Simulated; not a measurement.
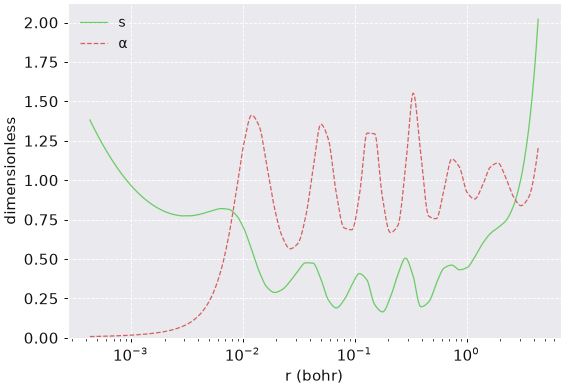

The neutral tennessine atom in the configuration [Rn] 5f14 6d10 7s2 7p5. The calculation used the in-house radial solver at this level: scalar-relativistic Kohn-Sham, r2SCAN, spin-unpolarised, spherical densities, finite nucleus.

The plot shows the reduced density gradient s and the kinetic indicator α = (τ − τW)/τunif, the ingredients of GGAs and meta-GGAs.

Read the plot.

s starts near 1.38 at the inner end, has maxima between the shells at r = 0.0064 bohr (0.82), 0.037 bohr (0.48), 0.11 bohr (0.41), 0.28 bohr (0.51) and 0.73 bohr (0.46), and grows in the tail, to 2.0 at 4.4 bohr. α peaks at r = 0.012 bohr (1.4), 0.050 bohr (1.4), 0.13 bohr (1.3), 0.33 bohr (1.6), 0.74 bohr (1.1) and 1.9 bohr (1.1), where shells overlap, and is small where one s orbital dominates. In the tail α rises again, to 1.2 at the end, as it does where the highest occupied level has l > 0.

The run behind this took 0.24 s of wall time on one thread of Arm Neoverse N1. The host was shared with other jobs, which can slow a run.
